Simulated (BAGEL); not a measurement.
# CH2BF3 (SMILES BC(F)(F)F) at B3LYP/6-31G(d) (density fitting with qzvpp-jkfit, spherical functions)

Aim: the energy change on altering one bond length of CH2BF3 at B3LYP/6-31G* (density fitting with qzvpp-jkfit, spherical functions), from 2 runs. 

Program for the calculation: BAGEL 1.2.2.

2 further runs of the same task are left out: 1 that didn't finish, 1 set aside as unsound or not needed. Runs told in other sessions of the task aren't counted.

## (1) The structure to begin with

CH2BF3 has 7 atoms, charge 0, and is taken as a singlet. SMILES: `BC(F)(F)F`. The coordinates come from a PBE0-D4/def2-TZVP relaxation.

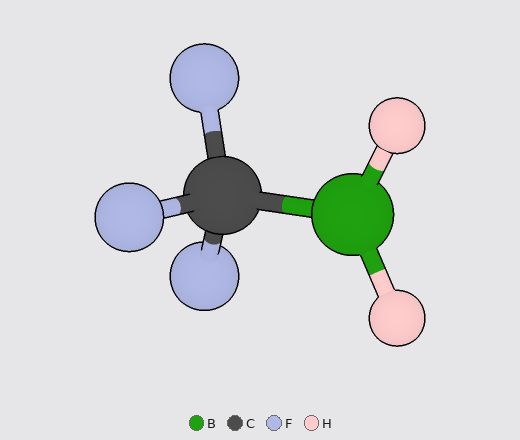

Viewed from a chosen angle; boron green, carbon dark grey, fluorine light blue, hydrogen pink.

## (2) The energy at B3LYP/6-31G(d) (density fitting with qzvpp-jkfit, spherical functions)

The input, input.json:

```json
{ "bagel" : [

{
  "title" : "molecule",
  "basis" : "6-31gs.json",
  "df_basis" : "qzvpp-jkfit",
  "angstrom" : true,
  "geometry" : [
    { "atom" : "B", "xyz" : [      -0.646000,       0.517900,      -0.478700 ] },
    { "atom" : "C", "xyz" : [       0.401500,      -0.396900,       0.305300 ] },
    { "atom" : "F", "xyz" : [       0.019900,      -0.762700,       1.536900 ] },
    { "atom" : "F", "xyz" : [       0.761000,      -1.518100,      -0.335100 ] },
    { "atom" : "F", "xyz" : [       1.515900,       0.364200,       0.439400 ] },
    { "atom" : "H", "xyz" : [      -1.356400,       1.230500,       0.153100 ] },
    { "atom" : "H", "xyz" : [      -0.634600,       0.497100,      -1.666700 ] }
  ]
},

{ "title" : "ks", "xc_func" : "b3lyp" },

{ "title" : "print", "file" : "orbitals.molden", "orbitals" : true }

]}
```

The basis set 6-31G* is read from a file made from the Basis Set Exchange's data (not shown).

Launch:

```sh
$ BAGEL_NUM_THREADS=1 BAGEL input.json > input.out
```

Standard output:

```text
* using 1 threads per process

  ===============================================================
  ===============================================================

  *** Geometry ***

  { "atom" : "B", "xyz" : [     -1.220763,      0.978689,     -0.904612 ] },
  { "atom" : "C", "xyz" : [      0.758725,     -0.750032,      0.576933 ] },
  { "atom" : "F", "xyz" : [      0.037606,     -1.441294,      2.904320 ] },
  { "atom" : "F", "xyz" : [      1.438082,     -2.868793,     -0.633247 ] },
  { "atom" : "F", "xyz" : [      2.864636,      0.688238,      0.830346 ] },
  { "atom" : "H", "xyz" : [     -2.563225,      2.325308,      0.289317 ] },
  { "atom" : "H", "xyz" : [     -1.199220,      0.939383,     -3.149607 ] },

  Number of auxiliary basis functions:      417

  Since a DF basis is specified, we compute 2- and 3-index integrals:
    o Being stored without compression. Storage requirement is 0.018 GB

  Number of basis functions:       74
  Number of electrons      :       40

    * METHOD: MOLECULE                             0.13

  *** Kohn-Sham DFT ***

    * Removing 12746 points whose weight is below 1.00e-10
    * Grid points: 91596

  === Nuclear Repulsion ===
   179.0530450029

       - DIIS with orbital gradients will be used.

  === KS iteration (b3lyp / 6-31gs.json) ===
      0       -331.53037375          0.13928982           0.19
      1       -223.50254695          0.30244199           0.18
      2       -307.11074414          0.17166219           0.18
      3       -354.52562634          0.14592684           0.18
      4       -344.99794007          0.14011691           0.18
      5       -359.98530770          0.08163024           0.18
      6       -363.28991092          0.03346488           0.18
      7       -363.59687781          0.01107648           0.18
      8       -363.64234897          0.00433261           0.18
      9       -363.64602580          0.00238428           0.18
     10       -363.64774480          0.00036107           0.18
     11       -363.64779203          0.00004837           0.18
     12       -363.64779287          0.00002087           0.18
     13       -363.64779297          0.00001298           0.18
     14       -363.64779304          0.00000145           0.18
     15       -363.64779304          0.00000045           0.18
     16       -363.64779304          0.00000018           0.19
     17       -363.64779304          0.00000005           0.19
     18       -363.64779304          0.00000003           0.19
     19       -363.64779304          0.00000001           0.18
     20       -363.64779304          0.00000000           0.18
    * SCF iteration converged.

    * Permanent dipole moment:
           (    0.448216,    -0.302182,     0.299255) a.u.

    * METHOD: KS                                   4.12

    * METHOD: PRINT                                0.01

  ===============================================================
```

It took 4.5 s on 1 thread of Arm Neoverse V2, shared host; peak memory 0.34 GiB.

## (3) The distorted shape at the same level

The input, dft.json:

```json
{ "bagel": [

{
  "title": "molecule",
  "basis": "6-31gs.json",
  "df_basis": "qzvpp-jkfit",
  "angstrom": true,
  "geometry": [
    { "atom": "B", "xyz": [      -0.077694,      -0.052166,      -0.984128 ] },
    { "atom": "C", "xyz": [       0.969806,      -0.966966,      -0.200128 ] },
    { "atom": "F", "xyz": [       0.588206,      -1.332766,       1.031472 ] },
    { "atom": "F", "xyz": [       1.329306,      -2.088166,      -0.840528 ] },
    { "atom": "F", "xyz": [       2.084206,      -0.205866,      -0.066028 ] },
    { "atom": "H", "xyz": [      -1.356400,       1.230500,       0.153100 ] },
    { "atom": "H", "xyz": [      -0.066294,      -0.072966,      -2.172128 ] }
  ]
},

{
  "title": "ks",
  "xc_func": "b3lyp"
},

{
  "title": "print",
  "file": "orbitals.molden",
  "orbitals": true
}

]}
```

The basis set 6-31G* is read from a file made from the Basis Set Exchange's data (not shown).

Launch:

```sh
$ BAGEL_NUM_THREADS=1 BAGEL dft.json > dft.out
```

Standard output:

```text
* using 1 threads per process

  ===============================================================
  ===============================================================

  *** Geometry ***

  { "atom" : "B", "xyz" : [     -0.146820,     -0.098579,     -1.859732 ] },
  { "atom" : "C", "xyz" : [      1.832668,     -1.827301,     -0.378187 ] },
  { "atom" : "F", "xyz" : [      1.111548,     -2.518563,      1.949200 ] },
  { "atom" : "F", "xyz" : [      2.512024,     -3.946062,     -1.588368 ] },
  { "atom" : "F", "xyz" : [      3.938579,     -0.389030,     -0.124775 ] },
  { "atom" : "H", "xyz" : [     -2.563225,      2.325308,      0.289317 ] },
  { "atom" : "H", "xyz" : [     -0.125278,     -0.137886,     -4.104727 ] },

  Number of auxiliary basis functions:      417

  Since a DF basis is specified, we compute 2- and 3-index integrals:
    o Being stored without compression. Storage requirement is 0.018 GB

  Number of basis functions:       74
  Number of electrons      :       40

    * METHOD: MOLECULE                             0.14

  *** Kohn-Sham DFT ***

    * Removing 12001 points whose weight is below 1.00e-10
    * Grid points: 92341

  === Nuclear Repulsion ===
   176.7952105686

       - DIIS with orbital gradients will be used.

  === KS iteration (b3lyp / 6-31gs.json) ===
      0       -332.01075227          0.13899939           0.19
      1       -223.32396762          0.30532769           0.19
      2       -308.10003855          0.17056816           0.19
      3       -350.47880606          0.16945882           0.19
      4       -353.93523307          0.11351902           0.19
      5       -359.64008388          0.08819404           0.19
      6       -363.42787276          0.01717116           0.19
      7       -363.19692601          0.02890711           0.19
      8       -363.51368196          0.00516316           0.19
      9       -363.52292413          0.00262629           0.19
     10       -363.52696141          0.00081782           0.19
     11       -363.52724743          0.00020747           0.19
     12       -363.52725986          0.00008296           0.18
     13       -363.52726234          0.00001056           0.19
     14       -363.52726237          0.00000440           0.19
     15       -363.52726238          0.00000114           0.18
     16       -363.52726238          0.00000086           0.19
     17       -363.52726238          0.00000019           0.19
     18       -363.52726238          0.00000006           0.19
     19       -363.52726238          0.00000006           0.19
     20       -363.52726238          0.00000001           0.19
    * SCF iteration converged.

    * Permanent dipole moment:
           (    0.137175,    -0.004444,     0.509143) a.u.

    * METHOD: KS                                   4.19

    * METHOD: PRINT                                0.01

  ===============================================================
```

Wall time 4.5 s (1 thread of Arm Neoverse V2, shared host); peak memory 0.34 GiB.

## (4) Outcome

Level: B3LYP/6-31G* (density fitting with qzvpp-jkfit, spherical functions).

| quantity | value |
| --- | --- |
| first shape: total energy | -363.64779 Eh |
| first shape: dipole moment | 1.57 D |
| first shape: HOMO energy | -9.38 eV |
| first shape: LUMO energy | -2.53 eV |
| first shape: HOMO–LUMO gap | 6.84 eV |
| distorted shape: total energy | -363.52726 Eh |
| distorted shape: dipole moment | 1.34 D |
| distorted shape: HOMO energy | -7.82 eV |
| distorted shape: LUMO energy | -2.96 eV |
| distorted shape: HOMO–LUMO gap | 4.86 eV |
| energy change with the B1–H6 bond stretched from 1.188 to 2.139 Å | 3.280 eV |

In words: With the B1–H6 bond stretched from 1.188 to 2.139 Å the energy rises by 3.28 eV (76 kcal/mol). The first shape isn't relaxed at this level, so the change isn't measured from a minimum. A restricted reference can't describe the breaking bond well at this length.
